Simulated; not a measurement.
**One crystal, many levels of theory: BP (honeycomb monolayer)**

Which level of theory is worth its cost for the gap of BP (honeycomb monolayer)?

Method: density functionals, hybrids and G0W0, plane waves, PAW.

In doubt: masses and optical values from hybrid runs of this build are listed as unsure (step 6), which bears on the screening that GW takes from such a start.

## 1. The structure

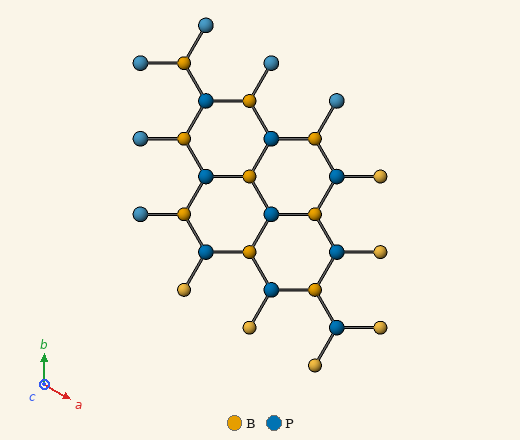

The starting structure, seen from above (boron orange, phosphorus blue). 3×3×1 cells are drawn. Some periodic images of atoms are drawn too.

The cell holds 2 atoms: 1 B and 1 P. Its edges and angles: a = 3.213 Å, b = 3.213 Å, c = 23.200 Å, α = 90.0°, β = 90.0°, γ = 120.0°. Vacuum lies along c.

The structure was relaxed with PBE. The runs that relaxed it are not among those shown. The Coulomb interaction is cut off across the vacuum.

## 2. PBE on the 9×9×1 mesh

The cheap functional maps the bands first; the places of the edges decide which points the dearer methods must see.

This step: DFT, PBE, plane waves, PAW; PAW set soft_1.

File input.yaml:

```yaml
crystal:
  lattice:
    - [3.2134492997, 0.0, 0.0]
    - [-1.6067246498, 2.7829287273, 0.0]
    - [0.0, 0.0, 23.2]
  atoms:
    - { symbol: B, position: [0.3333333333, 0.6666666667, 0.4999992744] }
    - { symbol: P, position: [0.6666666667, 0.3333333333, 0.5000007256] }
  periodic: [true, true, false]
kpoints:
  mp_grid: { grid: [9, 9, 1] }
  band_path:
    path:
      - [0, 0, 0]
      - [0.5, 0, 0]
      - [0.3333333333333, 0.3333333333333, 0]
      - [0, 0, 0]
    npoints: 10
hamiltonian:
  xc: pbe
  pseudopotentials: { kind: paw, paw: { folder: soft_1 } }
scf:
  occupations: { method: fermi_dirac, width: 0.02 }
  n_extra_bands: 4
output:
  eigenvalues: true
  write_density: true
  write_potential: true
  elf: true
  volumetric_format: npy
```

Launch:

```
> dft run input.yaml --threads 4 --pin off --max-ram 17510MiB --backend cpu --events-out ev --progress --plain --runs-dir out
```

Numbers of over 12 decimals in the logs are rounded to 6 here.

What it wrote:

```text
Warning: the atoms were moved onto the symmetric positions of the space group found under crystal.symmetry.tolerance 1.0e-5 (fractional; no operation is sought that the atoms, as they stand in a round, miss by more than twice it, and no atom is moved by as much as it), and the run uses the moved positions. Before a round's move an operation carried an atom to 3.37e-5 Å from where it should land, the largest such dist [...]
scf.n_extra_bands = 4 over 4 filled bands (N_el = 8.0): the run solves 8 bands
Engine: dft, aarch64-unknown-linux-gnu
Pseudopotentials: kind: paw
Pseudopotential: B, paw, valence charge 3, recommended cutoff 420 eV (normal), soft_1/B.paw
Pseudopotential: P, paw, valence charge 5, recommended cutoff 420 eV (normal), soft_1/P.paw
Functional definition: PBE
  parameter kappa = 0.804
  parameter beta = 0.066725
  exchange = pbe_x(kappa = kappa, mu = beta*pi^2/3)
  correlation = pbe_c(beta = beta)
Crystal: 2 atoms, lattice volume = 207.473 Å³
Basis set: ecut = 420 eV, 4085 PW (Γ)
Bands: 8, of which v1, the nominal top of the filled ones, is band 4 counted from 1 (3 counted from 0)
Symmetry: 12 space group operations
Space group: P-6m2 (ITA 187), of the structure as read, at distance tolerance 5.9e-5 Å
k-points: 12 of 81 (time reversal used)
Non-local potential: B, projectors of the file, l = 0: 2, l = 1: 2, l = 2: 1
Non-local potential: P, projectors of the file, l = 0: 2, l = 1: 2, l = 2: 1
PAW form: soft (Blöchl's): semilocal exchange-correlation on the pseudo side does not see the compensation charge
PAW one-centre angular grid: B, 110 points (default); XC on 64 Gauss nodes
PAW one-centre angular grid: P, 110 points (default); XC on 64 Gauss nodes
Initial density: superposition of atomic densities (neutral atoms: chi_scale 0, normalization atom)
Initial wavefunctions: pseudopotential atomic-orbital guess
Functional: x = pbe(κ = 0.804, μ = 0.219515), c = pbe(β = 0.066725)
SCF iter   1: F=—  HF=-912.491655 eV  |F-HF|=—  |Δ(HF+E_count)|=         —  Δρ=3.09e-2  dr2=2.40e0  ethr=3.10e-3  ⟨swp⟩=12.2  Hψ=1345  notcnv=0
preconditioner: auto → LDOS  [metal: Δε(μ)=0.038 eV  Ē_g=11.972 eV  σ=0.020 eV  W_gap=0.45  n_scr=10 (ndim 8)  ℏωp=7.3 eV  f_vac=0.766  D(μ)=0.99/eV (n_scr^D=6)  β→1.0]
SCF iter   2: F=—  HF=-911.646114 eV  |F-HF|=—  |Δ(HF+E_count)|=   8.46e-1  Δρ=9.63e-3  dr2=1.32e-1  ethr=3.10e-3  ⟨swp⟩=4.8  Hψ=392  notcnv=0
preconditioner: auto → none  [insulator: Δε(μ)=1.117 eV  Ē_g=11.187 eV  σ=0.020 eV  W_gap=1.00  n_scr=10 (ndim 8)  ℏωp=7.3 eV  f_vac=0.781  D(μ)=0.00/eV (n_scr^D=0)  ε∞_Penn≈1.4  β→0.5]
SCF iter   3: F=—  HF=-911.677448 eV  |F-HF|=—  |Δ(HF+E_count)|=   3.13e-2  Δρ=1.95e-3  dr2=4.44e-3  ethr=1.65e-3  ⟨swp⟩=3.7  Hψ=283  notcnv=0
SCF iter   4: F=—  HF=-911.684747 eV  |F-HF|=—  |Δ(HF+E_count)|=   7.30e-3  Δρ=7.71e-4  dr2=1.62e-3  ethr=5.55e-5  ⟨swp⟩=4.4  Hψ=288  notcnv=0
SCF iter   5: F=—  HF=-911.684583 eV  |F-HF|=—  |Δ(HF+E_count)|=   1.64e-4  Δρ=7.67e-5  dr2=5.92e-6  ethr=2.02e-5  ⟨swp⟩=3.6  Hψ=208  notcnv=0
SCF iter   6: F=—  HF=-911.684583 eV  |F-HF|=—  |Δ(HF+E_count)|=   3.44e-7  Δρ=1.68e-5  dr2=6.39e-7  ethr=7.39e-8  ⟨swp⟩=3.1  Hψ=222  notcnv=0
SCF iter   7: F=-911.684583 eV  HF=-911.684583 eV  |F-HF|=5.29e-8  |Δ(HF+E_count)|=   2.25e-8  Δρ=1.15e-6  dr2=2.13e-9  ethr=1.25e-9  ⟨swp⟩=7.9  Hψ=622  notcnv=0
SCF 1 converged in 7 iterations: F = -911.684583 eV  dr2 = 2.13e-9
[...]
NSCF: frozen V_eff on 31 k-points
WARN: The output density's exchange-correlation potential varies sharply where the density is thin. Do not read a vacuum level from v_tot or v_xc, or from such a field of the output density. On a cell that repeats whose density bears no net charge and no dipole along the vacuum's axis use v_es (v_loc + v_h of the components); under efield.dipole_correction with no amplitude use v_es + v_field, which holds any externa [...]
SCF converged after 7 iterations
Free energy (F): -911.684583 eV
Harris-Foulkes:  -911.684583 eV  (|F-HF|=5.29e-8)
Internal energy: -911.684583 eV  (E = F + TS)
E sigma→0 (E₀):  -911.684583 eV
Fermi energy:    -4.674112 eV
--- Per-component energies (eV) ---
  E_band       = -89.097755
  E_kinetic    = 117.413969
  E_local      = -3424.638854  (includes V_loc(G=0)·N_el)
  E_nonlocal   = 40.685917
  E_hartree    = 1643.094911
  E_xc         = -104.960644
  E_vxc        = -98.457742  (∫ρ·V_xc dr)
  E_paw        = -636.391203  (= ΣΔE_a)
  E_vpaw       = -10.290676  (= ΣTr[D̂ρ^β])
  E_aug_tail   = 0.000005  (compensation charges beyond the density's cutoff)
  E_ewald      = 1453.111316
  E_smearing   = -0.000000  (= −TS)
  E_closure    = 0.000000  (closes the sum)
  Σ components = -911.684583   (vs F -911.684583, Δ=0.00e0)
--- Band table (eV; the first three rows and the last of 12) ---
  k-point 0: bands = ["-18.8010", "-9.2591", "-6.7840", "-6.7840", "-1.3598 (-1.3599°)", "-0.4727", "-0.4727", "-0.2348"]
  k-point 1: bands = ["-18.6140", "-9.0559", "-7.6882", "-7.1273", "-1.1649 (-1.1650°)", "-0.7628 (-0.7629°)", "-0.0004", "0.2684"]
  k-point 2: bands = ["-18.0629", "-9.5798", "-8.4559", "-7.8080", "-1.4467", "-0.3967 (-0.3968°)", "0.5003", "0.7461"]
  k-point 11: bands = ["-15.3784", "-13.0327", "-11.3832", "-5.1204", "-4.2278", "1.2595", "2.1497", "3.3227"]
  ° read free of the cell's end (the report's vacuum.weakly_bound_levels)
```

Elapsed: 2.5 s, on 4 threads of Arm Neoverse V1, shared host; peak memory 0.4 GiB; 8.5 s of CPU time.

The column dr2 measures how far the density is from self-consistency, as an energy; F and HF (Harris–Foulkes) agree once it is small.

This step gave:

```
filled bands                    : 4
gap                             : 0.8926 eV
valence top at                  : K
conduction bottom at            : K
least direct gap                : 0.8926 eV
cell height                     : 23.2 Å
thickness between outer atoms   : 0 Å
ionisation potential (top face) : 5.120 eV
electron affinity (top face)    : 4.228 eV
```

The gap is direct, at (0.333, 0.333, 0.000).

## 3. HSE06 on the 6×6×1 mesh

HSE06 mixes in a quarter of exact exchange at short range. Exchange couples all pairs of k points, which makes a full band path dear, so levels are read on the mesh and at chosen points.

This step: DFT, HSE06, plane waves, PAW; PAW set soft_1.

File input.yaml:

```yaml
crystal:
  lattice:
    - [3.2134492997, 0.0, 0.0]
    - [-1.6067246498, 2.7829287273, 0.0]
    - [0.0, 0.0, 23.2]
  atoms:
    - { symbol: B, position: [0.3333333333, 0.6666666667, 0.4999992744] }
    - { symbol: P, position: [0.6666666667, 0.3333333333, 0.5000007256] }
  periodic: [true, true, false]
kpoints:
  mp_grid: { grid: [6, 6, 1] }
  band_path:
    path: [[0.0, 0.0, 0.0], [0.5, 0.0, 0.0], [0.3333333333, 0.3333333333, 0.0]]
    npoints: 1
hamiltonian:
  xc: hse06
  pseudopotentials: { kind: paw, paw: { folder: soft_1 } }
scf:
  occupations: { method: fixed }
  n_extra_bands: 4
  convergence: { dr2_threshold: 1.0e-10 }
output:
  eigenvalues: true
```

What it wrote:

```text
[...]
davidson cushion auto → on  (no smearing: the cushion is to keep the highest requested band from converging to the state above it; pin scf.eigensolver.cushion to override)
Crystal: 2 atoms, lattice volume = 207.473 Å³
Basis set: ecut = 420 eV, 4085 PW (Γ)
Bands: 8, of which v1, the nominal top of the filled ones, is band 4 counted from 1 (3 counted from 0)
[... 1 set-up line as in the run before ...]
[...]
k-points: 7 of 36 (time reversal used)
[...]
iter 1 solved again at ethr=2.86e-2 eV; its pass at ethr=1.00e-1 eV (dr2=2.29e0 eV) is discarded
[...]
SCF iter   5: F=-911.669445 eV  HF=-911.669485 eV  |F-HF|=4.02e-5  |Δ(HF+E_count)|=   2.31e-4  Δρ=1.75e-4  dr2=7.57e-5  ethr=1.08e-5  ⟨swp⟩=4.9  Hψ=212  notcnv=1  defer=7
SCF 1 stopped early in 5 iterations: F = -911.669445 eV  dr2 = 7.57e-5
[...]
SCF iter   7: F=-912.233345 eV  HF=-912.233345 eV  |F-HF|=3.24e-11  |Δ(HF+E_count)|=  5.16e-10  Δρ=1.73e-7  dr2=7.11e-11  ethr=1.00e-12  ⟨swp⟩=5.1  Hψ=212  notcnv=0
SCF 3 converged in 7 iterations: F = -912.233345 eV  dr2 = 7.11e-11
hybrid outer 2: dexx = +2.176e-7 eV, tail = 4.72e-10 eV, Δε = 1.35e-3 eV (about 1.85e-5 eV left of the loop's levels)
NSCF: frozen V_eff on 3 k-points
hybrid SCF converged: 2 outer / 13 inner (+5 warm-up), last move |dexx| = 2.18e-7 eV, tail = 4.72e-10 eV
Stability not checked: this state was not tested for a lower state beside it, because the functional holds exact exchange (a hybrid, or Hartree-Fock), whose exchange loop this test does not read (fock_operator; see scf.lower_state_search)
Free energy (F): -912.233345 eV
Frozen-core exchange: fock
[...]
Internal energy: -912.233345 eV  (E = F + TS)
E sigma→0 (E₀):  -912.233345 eV
Fermi energy:    -5.437150 eV
[...]
--- Band table (eV; the first three rows and the last of 7) ---
[...]
the weakly bound empty levels are not read free of the cell's end (exact_exchange)
```

Elapsed: 15 s, on 4 threads; peak memory 0.83 GiB; 53 s of CPU time.

This step gave:

| Quantity | Value |
| --- | --- |
| gap | 1.359 eV |
| valence top at | K |
| conduction bottom at | K |
| least direct gap | 1.359 eV |
| cell height | 23.2 Å |
| thickness between outer atoms | 0 Å |
| ionisation potential (top face) | 5.437 eV |
| electron affinity (top face) | 4.078 eV |
| exact-exchange fraction | 0.25 |

The gap stands +0.47 eV against PBE.

## 4. PBE0 on the 6×6×1 mesh

PBE0 keeps its quarter of exact exchange at all distances, which suits crystals with ε∞ near 4 best.

This step: DFT, PBE0, plane waves, PAW; PAW set soft_1.

Edit input.yaml of step 3 so:

```diff
@@ -15,3 +15,3 @@
 hamiltonian:
-  xc: hse06
+  xc: pbe0
   pseudopotentials: { kind: paw, paw: { folder: soft_1 } }
@@ -20,3 +20,2 @@
   n_extra_bands: 4
-  convergence: { dr2_threshold: 1.0e-10 }
 output:
```

What it wrote:

```text
[...]
Crystal: 2 atoms, lattice volume = 207.473 Å³
Basis set: ecut = 420 eV, 4085 PW (Γ)
Bands: 8, of which v1, the nominal top of the filled ones, is band 4 counted from 1 (3 counted from 0)
[... 1 set-up line as in the run before ...]
[...]
k-points: 7 of 36 (time reversal used)
[...]
SCF 3 converged in 2 iterations: F = -912.456620 eV  dr2 = 8.55e-8
[...]
Free energy (F): -912.456620 eV
Frozen-core exchange: fock
[...]
Internal energy: -912.456620 eV  (E = F + TS)
E sigma→0 (E₀):  -912.456620 eV
Fermi energy:    -5.747047 eV
[...]
--- Band table (eV; the first three rows and the last of 7) ---
[...]
the weakly bound empty levels are not read free of the cell's end (exact_exchange)
```

Wall time 14 s (4 threads); peak memory 0.82 GiB; 51 s of CPU time.

Numbers from this step:

```yaml
gap: 1.969 eV
valence_top_at: K
conduction_bottom_at: K
least_direct_gap: 1.969 eV
ionisation_potential_top_face: 5.747 eV
electron_affinity_top_face: 3.778 eV
```

The gap stands +1.08 eV against PBE.

## 5. G0W0@PBE, 6×6×1 mesh, 402 empty bands, screening to 90 eV, PAW set soft_1 files

G0W0 replaces the xc potential by the self-energy, built once from these orbitals. Only a window of levels is corrected, while the sums run over the empty bands that the input names. This step takes PAW set soft_1 files.

This step: G0W0 on PBE, plane waves, PAW; PAW set soft_1.

File input.yaml:

```yaml
crystal:
  lattice:
    - [3.2134492997, 0.0, 0.0]
    - [-1.6067246498, 2.7829287273, 0.0]
    - [0.0, 0.0, 23.2]
  atoms:
    - { symbol: B, position: [0.3333333333, 0.6666666667, 0.4999992744] }
    - { symbol: P, position: [0.6666666667, 0.3333333333, 0.5000007256] }
  periodic: [true, true, false]
kpoints:
  mp_grid: { grid: [6, 6, 1] }
hamiltonian:
  xc: pbe
  pseudopotentials: { kind: paw, paw: { folder: soft_1 } }
scf:
  occupations: { method: fixed }
  convergence: { dr2_threshold: 1.0e-10 }
gw:
  n_empty_bands: 402
  ecut_chi: 90.0
  qp_bands: [v2, c2]
  qp_kpoints: band_edges
  screening: { model: contour_deformation }
```

What it wrote:

```text
[...]
Crystal: 2 atoms, lattice volume = 207.473 Å³
Basis set: ecut = 420 eV, 4085 PW (Γ)
Bands: 8, of which v1, the nominal top of the filled ones, is band 4 counted from 1 (3 counted from 0)
[... 1 set-up line as in the run before ...]
[...]
k-points: 7 of 36 (time reversal used)
[...]
3     5     -3.6518    -7.1308    -3.5520   -10.8846  0.6189    -3.4444    -3.4500  root
     3     6     -2.2866    -7.7450    -4.5315   -12.6894  0.6188    -1.8459    -1.8736  root
     6     3    -11.3844   -17.5540     4.0247   -13.2274  0.5078   -11.7096   -11.6862  root ?
     6     4     -5.1138   -13.7042     0.6809   -12.7303  0.6142    -5.4194    -5.4068  root
     6     5     -4.2335    -7.4720    -3.3237   -11.0068  0.6167    -4.0164    -4.0224  root
     6     6      1.2594    -3.4067    -4.2323    -7.7591  0.6798     1.3806     1.3794  root
[key lines of the parts left out:]
SCF converged after 9 iterations
Free energy (F): -911.674686 eV
Fermi energy:    -5.113835 eV
```

It took 91 s on 4 threads; peak memory 2.7 GiB.

This step gave:

| Quantity | Value |
| --- | --- |
| bands summed | 406 |
| plane waves in the screening matrix | 425 |
| G0W0 gap on the mesh | 1.384 eV |
| k of the valence top | 0.3333, 0.3333, 0 |
| k of the conduction bottom | 0.3333, 0.3333, 0 |
| starting gap on the mesh | 0.8803 eV |
| least direct G0W0 gap on the computed points | 1.384 eV |

The gap on the mesh goes from 0.88 eV to 1.38 eV, a correction of +0.50 eV. Between the two edge states, bare exchange in place of the xc potential would open the gap by 4.51 eV, and correlation takes back 4.00 eV.

## 6. G0W0@HSE06, 6×6×1 mesh, 186 empty bands, screening to 54 eV, PAW set soft_1 files

One-shot GW remembers its start. Another functional's orbitals and levels show by how much. Bands and cutoff are not those of the step before, so part of the change comes from them.

This step: G0W0 on HSE06, plane waves, PAW; PAW set soft_1.

input.yaml, the sections that differ from step 5:

```yaml
hamiltonian:
  xc: hse06
  pseudopotentials: { kind: paw, paw: { folder: soft_1 } }
scf:
  occupations: { method: fixed }
gw:
  n_empty_bands: 186
  ecut_chi: 54.0
  qp_bands: [v2, c2]
  qp_kpoints: band_edges
  screening: { model: contour_deformation }
# crystal, kpoints: as in step 5
```

What it wrote:

```text
[...]
Crystal: 2 atoms, lattice volume = 207.473 Å³
Basis set: ecut = 420 eV, 4085 PW (Γ)
Bands: 8, of which v1, the nominal top of the filled ones, is band 4 counted from 1 (3 counted from 0)
[... 1 set-up line as in the run before ...]
[...]
k-points: 7 of 36 (time reversal used)
[...]
1     6     -0.4912    -4.7263    -3.2461    -8.2745  0.7219    -0.1810    -0.1892  root
[...]
3     6     -1.8766    -7.5742    -3.9622   -12.0386  0.6921    -1.3489    -1.3744  root
     6     3    -12.5038   -17.5935     3.5420   -14.2709  0.5900   -12.2908   -12.2844  root ?
     6     4     -5.4373   -13.7553     0.7663   -12.9034  0.6858    -5.5234    -5.5229  root
     6     5     -4.0781    -7.1955    -2.9932   -10.5766  0.6876    -3.6772    -3.6901  root
     6     6      1.6089    -3.2955    -3.7948    -7.1747  0.6932     1.6933     1.6932  root
[key lines of the parts left out:]
Free energy (F): -912.233345 eV
Fermi energy:    -5.437262 eV
```

Run time: 75 s. Hardware: 4 threads; peak memory 0.89 GiB.

Numbers from this step:

| Property | Result |
| --- | --- |
| bands summed | 190 |
| plane waves in the screening matrix | 165 |
| G0W0 gap on the mesh | 1.833 eV |
| k of the valence top | 0.3333, 0.3333, 0 |
| k of the conduction bottom | 0.3333, 0.3333, 0 |
| starting gap on the mesh | 1.359 eV |
| least direct G0W0 gap on the computed points | 1.833 eV |

Against the run with 6×6×1 mesh, 402 empty bands, screening to 90 eV, PAW set soft_1 files on PBE, the gap moves by +0.45 eV, while the start moved by +0.48 eV.

## 7. Gap and cost by level

Times are wall times on 4 threads of Arm Neoverse V1, shared host, good to a factor of about two. G0W0 rows are gaps on the mesh, lowered by the amount that the mesh misses the start's edges, a rough step that assumes the same correction there, and left as they are where G0W0 moved an edge. Each GW time includes its own self-consistent start, and the row with a band path holds that path's cost.

```
     level   mesh  empty bands, cutoff  gap (eV)  least direct gap (eV)   time
       PBE  9×9×1                    -      0.89                   0.89  2.5 s
     HSE06  6×6×1                    -      1.36                   1.36   15 s
      PBE0  6×6×1                    -      1.97                   1.97   14 s
  G0W0@PBE  6×6×1           402, 90 eV      1.38                      -   91 s
G0W0@HSE06  6×6×1           186, 54 eV      1.83                      -   75 s
```

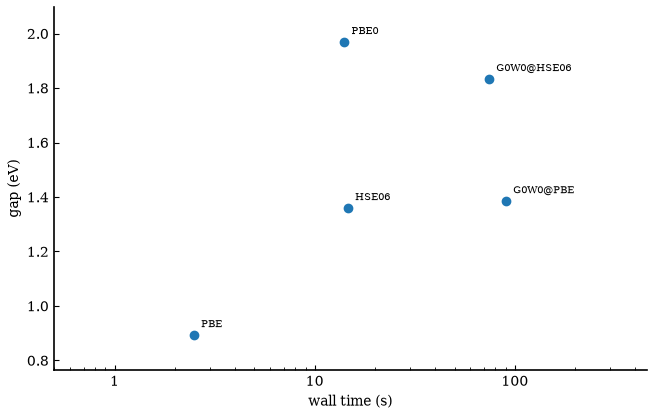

Gap against wall time for each level.

## 8. What came out

```yaml
pbe: 0.89 eV
hse06: 1.36 eV
pbe0: 1.97 eV
g0w0_pbe: 1.38 eV (406 bands)
g0w0_hse06: 1.83 eV (190 bands)
how_g0w0_is_read: gap on the mesh, lowered by the amount that the mesh misses the start's edges, a rough step that assumes the same correction there
known_limits: not at the basis limit; coarse mesh for a sheet
```

The lowest rung within 0.25 eV of G0W0@PBE is HSE06 (1.36 eV), though that yardstick moves with the start of G0W0. Of the functionals, HSE06 lies nearest G0W0@PBE (−0.03 eV), at 0.16 times its time. The G0W0 values span 0.45 eV over their starting points, which themselves span 0.48 eV; the highest and lowest are at different counts of bands, so the spread is not like for like. PBE0 lies 0.61 eV above HSE06, from the long-range exchange that HSE06 screens away. The G0W0 rows differ in bands and cutoff, so their differences hold a basis part of either sign. Bands and cutoff are finite, so the gap is not at the basis limit. The miss can reach some tenths of an eV and take either sign; the mesh is an error of its own. The mesh in the plane is coarse for a sheet; gap and any exciton binding can still move on denser ones.

[Paths, hosts, dates, memory and timing lines, banners, echoed tables and standing remarks are left out of the program output.]

[Logs are printed without paths, hosts, clocks, repeated set-up lines and the standing remarks that a program may print on its own settings, such as how far it seeks lower states.]

[Runs of the session that timed out or met a known fault of the program may be left out.]

[Cells called generated may have been cut or substituted from an entry of the Crystallography Open Database or the Materials Project.]

[Hosts, paths, dates, database ids (printed as entryN), source tags and the programs' standing remarks are cut or masked in the printed files.]
